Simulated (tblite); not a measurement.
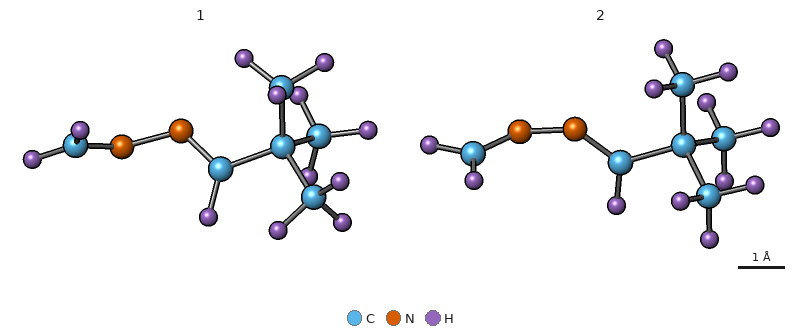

Two geometries of C$_{6}$H$_{12}$N$_{2}$, drawn at one scale. One is the start of a relaxation, the other its converged end. A ball-and-stick model, seen face on.

Level of theory: tblite 0.8.0, GFN2-xTB geometry optimisation, gas phase. 

**Which of the two is the end point?**

Structure 2 is the relaxed one. The largest move after the best rigid fit is that of an H atom, 1.11 Å. By element the largest moves are H 1.11 Å, N 0.50 Å, C 0.24 Å. Some distances before and after: N–N 1.380 → 1.280 Å, C–H 1.131 → 1.088 Å, C–C 1.505 → 1.534 Å, C–N 1.288 → 1.262 Å. Bond angles that change, for instance: N–N–C 123.4° → 131.1°, C–C–H 121.7° → 116.3°, C–C–H 115.1° → 110.1°. Groups turn about C–C by about 45°, C–C by about 45°, C–C by about 25°. Over 138 geometry steps the energy falls by 0.739 eV.
